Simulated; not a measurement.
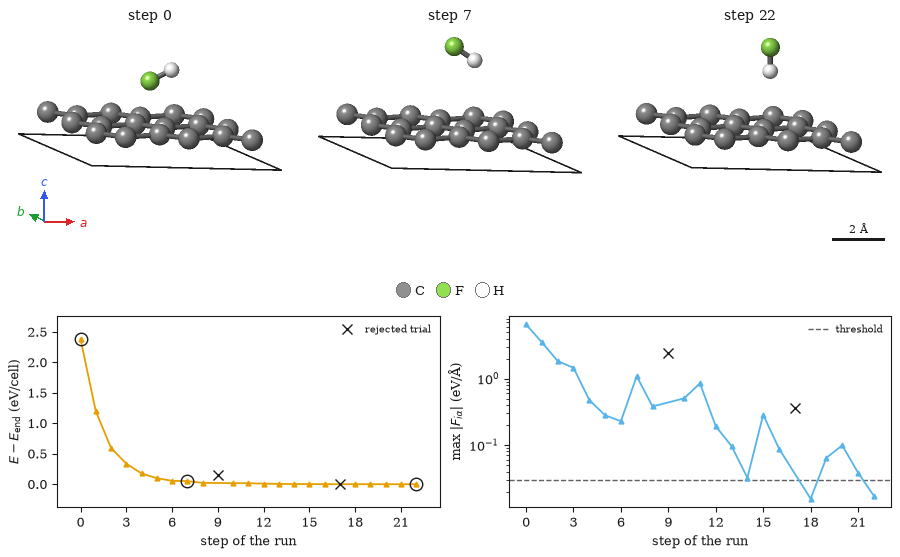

Frames of a relaxation of a slab of composition HC18F, marked on the history of the run. The picture is a ball-and-stick view of the cell of the calculation, outlined in the plane, without the vacuum (origin shifted), seen slightly off an axis.

It is HF on graphene monolayer, set down by a guess. The run was meant to prepare an end point of a later path (dissociation) calculation, from a guessed geometry; whether the relaxed structure still is that end point isn't judged here.

Computed with an electronic-structure code, DFT PBE, scalar-relativistic, plane waves, PAW.

Input
```yaml
crystal:
  lattice:
    - [7.398, 0.0, 0.0]
    - [-3.699, 6.406856, 0.0]
    - [0.0, 0.0, 11.0]
  atoms:
    - { symbol: C, position: [0.0, 0.0, 0.0909091] }
    - { symbol: C, position: [0.2222222, 0.1111111, 0.0909091] }
    - { symbol: C, position: [0.0, 0.3333333, 0.0909091] }
    - { symbol: C, position: [0.2222222, 0.4444444, 0.0909091] }
    - { symbol: C, position: [0.0, 0.6666667, 0.0909091] }
    - { symbol: C, position: [0.2222222, 0.7777778, 0.0909091] }
    - { symbol: C, position: [0.3333333, 0.0, 0.0909091] }
    - { symbol: C, position: [0.5555556, 0.1111111, 0.0909091] }
    - { symbol: C, position: [0.3333333, 0.3333333, 0.0909091] }
    - { symbol: C, position: [0.5555556, 0.4444444, 0.0909091] }
    - { symbol: C, position: [0.3333333, 0.6666667, 0.0909091] }
    - { symbol: C, position: [0.5555556, 0.7777778, 0.0909091] }
    - { symbol: C, position: [0.6666667, 0.0, 0.0909091] }
    - { symbol: C, position: [0.8888889, 0.1111111, 0.0909091] }
    - { symbol: C, position: [0.6666667, 0.3333333, 0.0909091] }
    - { symbol: C, position: [0.8888889, 0.4444444, 0.0909091] }
    - { symbol: C, position: [0.6666667, 0.6666667, 0.0909091] }
    - { symbol: C, position: [0.8888889, 0.7777778, 0.0909091] }
    - { symbol: F, position: [0.6045644, 0.7048099, 0.2536364] }
    - { symbol: H, position: [0.7350017, 0.7490368, 0.29] }
basis:
  ecutwfc: 420.0
kpoints:
  mp_grid: { grid: [2, 2, 1] }
hamiltonian:
  xc: pbe
scf:
  occupations: { method: gaussian, width: 0.02 }
  lower_state_search: "off"
relax:
  f_tol: 0.03
  max_steps: 60
  adjacent_minimum: "off"
```

Run as
```bash
dft run input.yaml --threads 1 --pin off --max-ram 3072MiB --backend cpu --events-out ev --progress --plain --runs-dir out
```

Q: Describe the path.

A: The largest move relative to the structure's centre is that of F19, 1.60 Å at 31° to the normal (+c side). By element the largest moves are F 1.60 Å, H 0.42 Å, C 0.10 Å. The cell stays as it was. Among the contacts that change: C11–C12 1.424 → 1.411 Å, C12–C17 1.424 → 1.436 Å, C10–C15 1.424 → 1.433 Å. Over 20 accepted moves (22 points after the start) the energy falls by 2.384 eV per cell of the calculation. Largest force component: 6.5 eV/Å at the start, 0.017 eV/Å at the end. The line search rejected the trial steps at points 9, 17 of the run, counted from 0. The forces were under the threshold at step 18 (counted from 0), but the run went on from there. From step 0 to 7: F19 moves most (1.34 Å), energy −2.333 eV per cell of the calculation. From step 7 to 22: F19 moves most (0.74 Å), energy −51.6 meV per cell of the calculation.

Limits of the set-up: the periodic images lie only 7.4 Å apart, so the values are limited by the cell's size.

Timing: the PBE relaxation behind this (20 atoms in its input) took 2 min of wall time on one thread of Arm Neoverse V2, with a peak memory of 0.61 GiB. The host was shared with other jobs. The program was a development build.
